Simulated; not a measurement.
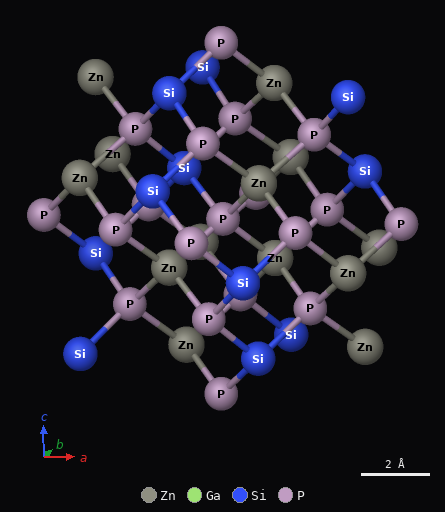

A defect cell of composition Zn16GaSi15P32, before the relaxation. Style: ball-and-stick. Shown: the atoms within 5.8 Å of the atom that moves most (axes of the cell of the calculation), slightly off an axis.

Theory: DFT, PBEsol, PAW, plane waves.

Set-up: plane-wave cutoff 420 eV; k-point mesh 1 × 1 × 1; mesh shifted by (0.25, 0.25, 0.25); collinear spin; atoms relaxed in a fixed cell; force threshold 0.03 eV/Å; at most 80 steps.

```
Zn Ga Si P
1.0
    10.70463   -0.00005   -0.00001
    -0.00005   10.70463   -0.00001
    -0.00001   -0.00001   10.44518
Zn Ga Si P
16 1 15 32
Direct
  0.99955 0.99912 0.00068
  0.00065 0.50113 0.99714
  0.50112 0.99973 0.99618
  0.49988 0.49909 0.99999
  0.00426 0.24838 0.24965
  0.99927 0.74589 0.24790
  0.49872 0.74943 0.25143
  0.24738 0.99886 0.74871
  0.25043 0.49936 0.74759
  0.74742 0.99959 0.75233
  0.75013 0.49841 0.75096
  0.00077 0.75092 0.74861
  0.24925 0.24873 0.50004
  0.25261 0.75157 0.50184
  0.74626 0.25230 0.50092
  0.75245 0.75280 0.49502
  0.50154 0.25111 0.24794
  0.00092 0.99932 0.49446
  0.99914 0.49822 0.49802
  0.49865 0.00332 0.49671
  0.50181 0.49766 0.49859
  0.24941 0.99943 0.25276
  0.25016 0.50007 0.24932
  0.75262 0.00126 0.24933
  0.75057 0.49883 0.24781
  0.25175 0.25100 0.00042
  0.25153 0.75389 0.00123
  0.74834 0.25395 0.00315
  0.74761 0.74553 0.99912
  0.00197 0.24645 0.74911
  0.49994 0.25055 0.75394
  0.49893 0.75166 0.74884
  0.13084 0.12274 0.12476
  0.13281 0.62495 0.12145
  0.63142 0.12598 0.12455
  0.63292 0.62367 0.12520
  0.11942 0.12915 0.62591
  0.12226 0.62350 0.62634
  0.61909 0.12519 0.62408
  0.61754 0.62285 0.62586
  0.36657 0.37217 0.12663
  0.36686 0.87640 0.12232
  0.86658 0.37667 0.12493
  0.86693 0.87270 0.12501
  0.37445 0.11910 0.37352
  0.37770 0.61867 0.37587
  0.87510 0.11623 0.37409
  0.87348 0.62202 0.37702
  0.12667 0.38142 0.37412
  0.12118 0.88187 0.37646
  0.62318 0.37934 0.37648
  0.62489 0.88107 0.37517
  0.12658 0.36966 0.87760
  0.12547 0.86815 0.87282
  0.62347 0.36768 0.87461
  0.62563 0.86847 0.87451
  0.38401 0.37568 0.62408
  0.38244 0.88003 0.62695
  0.88228 0.37874 0.62466
  0.88122 0.87505 0.62380
  0.37589 0.13452 0.87561
  0.37507 0.63392 0.87178
  0.87876 0.13010 0.87621
  0.87630 0.63395 0.87351
```

> What does the optimiser find from here?

The atom that moves furthest is P64 (0.094 Å along [−1 −1 1]). By element the largest moves are P 0.094 Å, Si 0.082 Å, Zn 0.074 Å, Ga 0.030 Å. The cell stays as it was. Near-neighbour distances that change, for instance: Si19–P38 2.309 → 2.195 Å, Zn12–P64 2.246 → 2.358 Å, Si28–P63 2.338 → 2.249 Å, Zn16–P48 2.271 → 2.355 Å. Bond angles that change, for instance: Si19–P48–Si25 109.3° → 113.3°, Zn2–P64–Zn11 104.6° → 107.6°, Zn16–P60–Si18 108.5° → 111.4°. Over 3 geometry steps the energy falls by 0.899 eV per cell of the calculation. Largest force component: 1.5 eV/Å at the start, 0.028 eV/Å at the end. The run took 9.8 s on 1 × NVIDIA GB300 Max-Q with 8 threads of Arm Neoverse-V2, peak memory 2.1 GiB.

The end point in the same view:

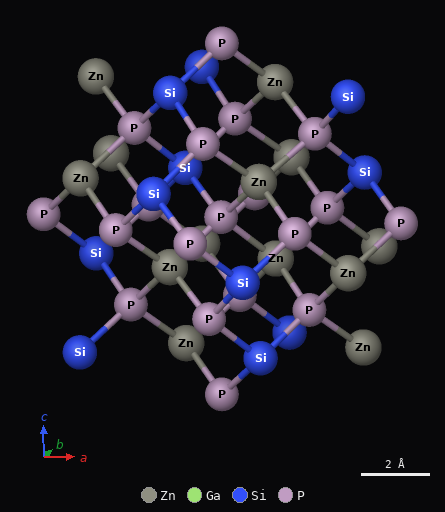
